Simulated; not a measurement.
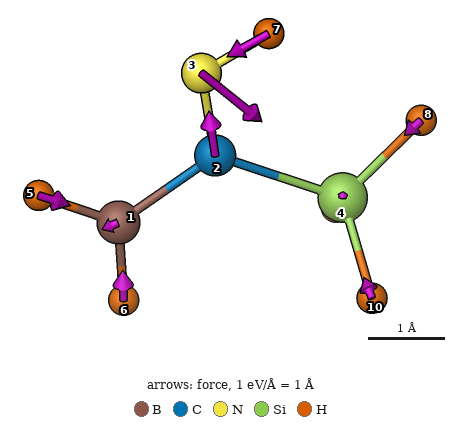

Starting geometry of CH₆BNSi with the computed forces as purple arrows. Style: ball-and-stick. Shown at a tilt.

The start comes from PBE-D4/def2-SVP.

All numbers below come from an electronic-structure code, RKS PBE0-D4/def2-TZVP.

Input file:
```yaml
crystal:
  periodic: [false, false, false]
  atoms:
    - {symbol: B, position_ang: [-0.599093, 1.505473, -0.665091]}
    - {symbol: C, position_ang: [-0.339757, -0.041327, -0.461241]}
    - {symbol: N, position_ang: [-0.935234, -0.834262, -1.306963]}
    - {symbol: Si, position_ang: [0.792523, -0.639985, 0.972591]}
    - {symbol: H, position_ang: [-1.304286, 1.868407, -1.584283]}
    - {symbol: H, position_ang: [-0.097847, 2.322921, 0.087248]}
    - {symbol: H, position_ang: [-0.712434, -1.832998, -1.097927]}
    - {symbol: H, position_ang: [0.861773, -2.145937, 0.942473]}
    - {symbol: H, position_ang: [0.241315, -0.186027, 2.298273]}
    - {symbol: H, position_ang: [2.176341, -0.067466, 0.817719]}
basis:
  gaussian: {orbitals: def2-TZVP}
hamiltonian: {xc: pbe0, dispersion: d4}
relax: {f_tol: 0.005, max_steps: 150}
```

Run as
```bash
dft run in.yaml --threads 2 --pin off --events-out ev --progress --plain --max-ram 4352MiB
```

### Is this structure relaxed? If not, where do the atoms go?

It isn't relaxed: the largest force vector, on N3, is 1.19 eV/Å. The final displacements have little in common with the starting forces (cosine between the two patterns 0.19). The energy falls by 18.6 kcal/mol in 49 accepted moves (55 points after the start). The largest force component goes from 0.95 to 0.0019 eV/Å. The line search rejected the trial steps at points 3, 5, 19, 22, 39, 54 of the run, counted from 0. The forces were under the threshold at step 6 (counted from 0), but the run went on from there. The largest move after the best rigid fit is that of H5, 2.06 Å. By element the largest moves are H 2.06 Å, B 0.86 Å, N 0.86 Å, C 0.82 Å, Si 0.63 Å. Among the contacts that change: B1–Si4 3.037 → 2.029 Å, C2–Si4 1.923 → 2.815 Å, C2–N3 1.303 → 1.162 Å, B1–C2 1.582 → 1.503 Å. New bonds form: B1–Si4 (3.04 → 2.03 Å). Bonds break: C2–Si4 (1.92 → 2.81 Å). Among the angles between lasting bonds that change: B1–C2–N3 115.9° → 179.7°, C2–N3–H7 110.8° → 161.3°, C2–B1–H6 120.6° → 108.8°. Cost: 2.7 min on 2 threads of Arm Neoverse V2 (shared host).
